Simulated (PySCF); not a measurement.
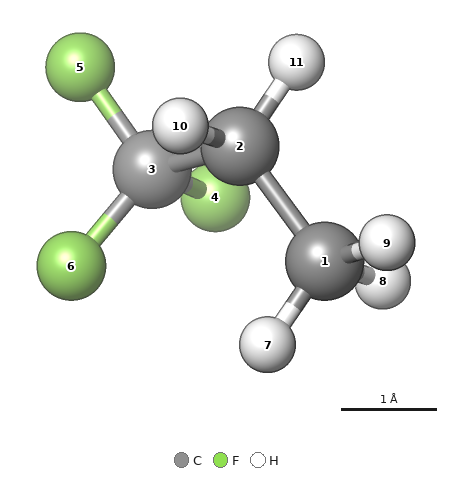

**Figure 1.** The starting structure (ball-and-stick view, seen at a tilt; atoms are numbered from 1 in the order of the input). Bond lengths as drawn: C–C 1.51 to 1.52 Å, C–F 1.34 Å and C–H 1.09 Å.

C3H5F3: geometry relaxation

- system: C3H5F3 (1,1,1-trifluoropropane)
- method: PBE0-D3(BJ)/ma-def2-SVP geometry optimisation, gas phase (PySCF 2.14.0)

## Input file
```
{"job": {"xc": "PBE0", "basis": "ma-def2-SVP", "d3": "d3bj", "grid": 1, "kind": "geom"}, "charge": 0, "multiplicity": 1}
C     -1.271640     0.226364     0.367087
C     -0.045040    -0.644834     0.120001
C      1.203471     0.202997    -0.011338
F      1.109222     1.112485    -0.993086
F      2.289895    -0.539125    -0.286164
F      1.484161     0.882678     1.110977
H     -1.155451     0.797218     1.285387
H     -1.415809     0.920258    -0.457815
H     -2.155364    -0.399032     0.454880
H      0.118171    -1.337957     0.946973
H     -0.150766    -1.215711    -0.803899
```

The first line tells a small driver script what to run in PySCF; the rest is the geometry in Å.

Run as:
```bash
OMP_NUM_THREADS=1 python <driver script> task.json out
```

## Output
```
step   0  E = -416.16547115  max force = 0.017003
step   1  E = -416.16634330  max force = 0.003366
step   2  E = -416.16638685  max force = 0.000763
step   3  E = -416.16637635  max force = 0.001896
step   4  E = -416.16638707  max force = 0.001004
step   5  E = -416.16639364  max force = 0.000372
optimisation converged
```

## Trajectory as extended XYZ (Å, eV, eV/Å), 6 frames, from step=0 to step=5
```
11
Properties=species:S:1:pos:R:3:forces:R:3 step=0 energy=-11324.43928
C    -1.2716    0.2264    0.3671    0.4634  -0.3955  -0.0969
C    -0.0450   -0.6448    0.1200    0.0472   0.8743   0.0499
C     1.2035    0.2030   -0.0113    0.3340  -0.1438  -0.0661
F     1.1092    1.1125   -0.9931   -0.1575  -0.0330  -0.0373
F     2.2899   -0.5391   -0.2862   -0.1184  -0.0963   0.0249
F     1.4842    0.8827    1.1110   -0.1562  -0.0419   0.0726
H    -1.1555    0.7972    1.2854   -0.0307   0.2294   0.3411
H    -1.4158    0.9203   -0.4578   -0.1277   0.2684  -0.2734
H    -2.1554   -0.3990    0.4549   -0.3955  -0.2011   0.0496
H     0.1182   -1.3380    0.9470    0.1011  -0.2468   0.1663
H    -0.1508   -1.2157   -0.8039    0.0402  -0.2136  -0.2306
11
Properties=species:S:1:pos:R:3:forces:R:3 step=1 energy=-11324.46302
C    -1.2826    0.2180    0.3543   -0.0233   0.0742   0.0032
C    -0.0378   -0.6122    0.1038    0.0558  -0.1346   0.0099
C     1.2245    0.2072    0.0077   -0.1731  -0.0260   0.0384
F     1.1709    1.0925   -0.9994    0.0636  -0.0011   0.0174
F     2.2954   -0.5705   -0.1994    0.0349   0.0509  -0.0157
F     1.4506    0.9049    1.1320    0.0535  -0.0029  -0.0478
H    -1.1973    0.7924    1.2888   -0.0149  -0.0176  -0.0175
H    -1.4572    0.9286   -0.4671   -0.0167  -0.0086   0.0199
H    -2.1667   -0.4307    0.4354    0.0272   0.0042  -0.0085
H     0.1268   -1.3434    0.9130   -0.0170   0.0368  -0.0499
H    -0.1177   -1.1825   -0.8365    0.0099   0.0247   0.0507
11
Properties=species:S:1:pos:R:3:forces:R:3 step=2 energy=-11324.46420
C    -1.2842    0.1936    0.3688   -0.0102   0.0268   0.0049
C    -0.0245   -0.6161    0.1147   -0.0279  -0.0392  -0.0147
C     1.2150    0.2303   -0.0098    0.0385   0.0331  -0.0217
F     1.1236    1.1148   -1.0155   -0.0132  -0.0017  -0.0017
F     2.3011   -0.5194   -0.2459   -0.0066  -0.0087   0.0106
F     1.4589    0.9346    1.1056   -0.0081  -0.0075   0.0129
H    -1.2090    0.7662    1.3050   -0.0050  -0.0111  -0.0108
H    -1.4745    0.9034   -0.4497   -0.0015  -0.0140   0.0121
H    -2.1563   -0.4712    0.4486    0.0229   0.0005  -0.0010
H     0.1621   -1.3339    0.9287    0.0078   0.0107  -0.0070
H    -0.1035   -1.1983   -0.8171    0.0032   0.0112   0.0163
11
Properties=species:S:1:pos:R:3:forces:R:3 step=3 energy=-11324.46392
C    -1.2892    0.1333    0.3754    0.0190  -0.0118  -0.0033
C     0.0046   -0.6203    0.1100   -0.0754   0.0551   0.0025
C     1.2000    0.2868   -0.0137    0.0975   0.0441  -0.0180
F     1.0603    1.1768   -1.0089   -0.0332  -0.0029  -0.0130
F     2.3214   -0.4041   -0.2638   -0.0196  -0.0403   0.0055
F     1.4174    0.9907    1.1075   -0.0206  -0.0041   0.0223
H    -1.2357    0.6990    1.3166    0.0005  -0.0017   0.0048
H    -1.5119    0.8417   -0.4353    0.0000  -0.0051  -0.0005
H    -2.1313   -0.5684    0.4508    0.0044  -0.0155   0.0031
H     0.2263   -1.3325    0.9184    0.0233  -0.0105   0.0231
H    -0.0533   -1.1992   -0.8236    0.0043  -0.0071  -0.0267
11
Properties=species:S:1:pos:R:3:forces:R:3 step=4 energy=-11324.46421
C    -1.2899    0.1327    0.3760    0.0173  -0.0077  -0.0010
C     0.0044   -0.6185    0.1100   -0.0516   0.0415   0.0010
C     1.2011    0.2878   -0.0143    0.0494   0.0168  -0.0101
F     1.0610    1.1774   -1.0098   -0.0154  -0.0027  -0.0048
F     2.3202   -0.4067   -0.2645   -0.0111  -0.0161   0.0040
F     1.4190    0.9911    1.1072   -0.0094  -0.0017   0.0078
H    -1.2373    0.6982    1.3172    0.0000  -0.0006   0.0069
H    -1.5144    0.8407   -0.4344   -0.0021  -0.0026  -0.0033
H    -2.1301   -0.5713    0.4514    0.0008  -0.0122   0.0036
H     0.2277   -1.3306    0.9185    0.0179  -0.0082   0.0137
H    -0.0532   -1.1972   -0.8240    0.0041  -0.0065  -0.0180
11
Properties=species:S:1:pos:R:3:forces:R:3 step=5 energy=-11324.46439
C    -1.2913    0.1331    0.3752    0.0087   0.0016   0.0075
C     0.0036   -0.6156    0.1097   -0.0191   0.0069  -0.0050
C     1.2029    0.2879   -0.0140    0.0020  -0.0011   0.0017
F     1.0664    1.1772   -1.0100   -0.0022  -0.0037   0.0009
F     2.3187   -0.4125   -0.2621    0.0007   0.0052   0.0010
F     1.4210    0.9902    1.1082    0.0022   0.0019  -0.0041
H    -1.2403    0.6983    1.3169   -0.0016  -0.0015   0.0029
H    -1.5174    0.8408   -0.4350   -0.0032  -0.0016  -0.0040
H    -2.1294   -0.5737    0.4503    0.0013  -0.0035   0.0031
H     0.2277   -1.3275    0.9189    0.0075  -0.0024  -0.0035
H    -0.0532   -1.1946   -0.8248    0.0037  -0.0018  -0.0004
```

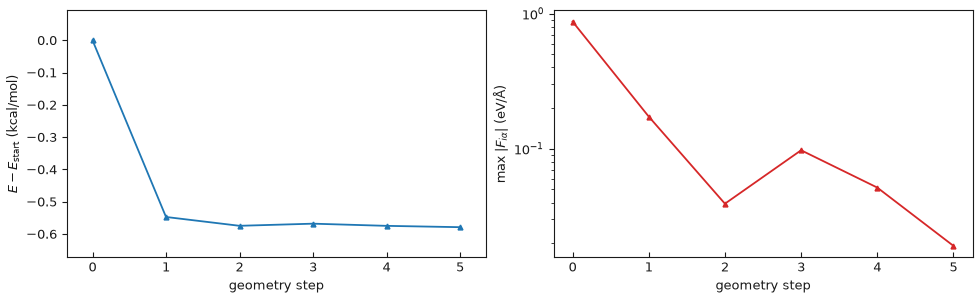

**Figure 2.** Progress of the relaxation, step by step (steps are counted from 0).

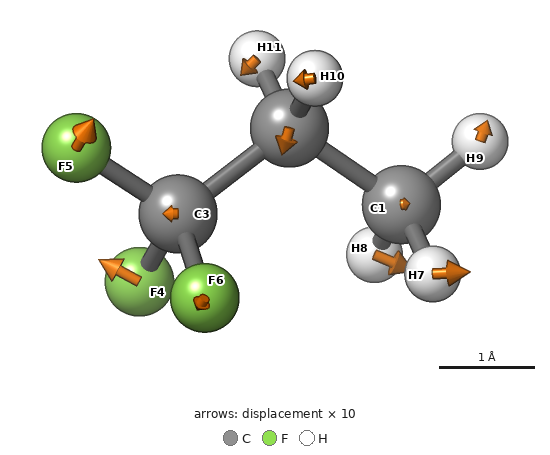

**Figure 3.** The starting structure with the displacements as orange arrows, magnified 10 times (ball-and-stick view, seen at a tilt). The two geometries are laid on each other by the best rigid fit. The largest move after the best rigid fit is that of F4, 0.050 Å. Largest moves by element: F 0.050 Å, H 0.047 Å, C 0.031 Å. Among the contacts that change: C1–H7 1.087 → 1.099 Å, C2–C3 1.515 → 1.507 Å, C1–C2 1.525 → 1.519 Å. Among the angles that change: C1–C2–C3 110.9° → 113.4°. Over 5 geometry steps the energy falls by 0.58 kcal/mol. The largest force component goes from 0.87 to 0.019 eV/Å. (Atoms are counted from 1 in the order of the input.)

## Results in brief

```json
{"quantity": "outcome", "value": "converged"}
{"quantity": "total energy", "value": "−416.166394 hartree"}
{"quantity": "dipole moment", "value": "2.60 D"}
{"quantity": "point group", "value": "Cs"}
{"quantity": "hardware", "value": "1 CPU thread, shared host"}
{"quantity": "wall time", "value": "32 s"}
{"quantity": "peak memory", "value": "0.49 GiB"}
```

Hardware: one thread of Arm Neoverse V1. The machine was shared with other jobs.
